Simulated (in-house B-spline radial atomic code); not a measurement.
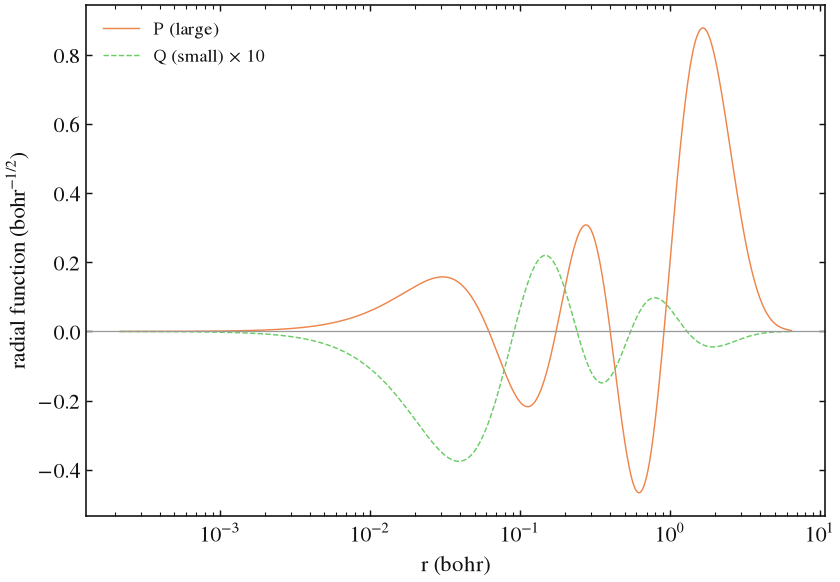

U³⁺ (Z = 92, 89 electrons); electrons: [Rn] 5f3 (open shells shared over both j by 2j + 1). All numbers are computed, not measured: Dirac-Hartree-Fock, average of configuration, Fermi nucleus, basis-set limit (an in-house B-spline radial code).

The plot shows the large and small radial components of one occupied spinor.

Which spinor (n, l, j) is it?

It is 6p3/2. The spinor has κ = −2: the large component has l = 1 and 4 radial nodes (r = 0.0623, 0.175, 0.401 and 0.915 bohr), the small one has l = 2. The small component carries 0.018 % of the norm; ⟨r⟩ = 1.85 bohr and the eigenvalue is −48.5 eV. The nodes of P give n − l − 1 and its extent picks the shell; Q has as many nodes as P for κ < 0 and one more for κ > 0.

Timing: a run of the calculation behind this took 2.4 s of wall time on one thread (processor not recorded).
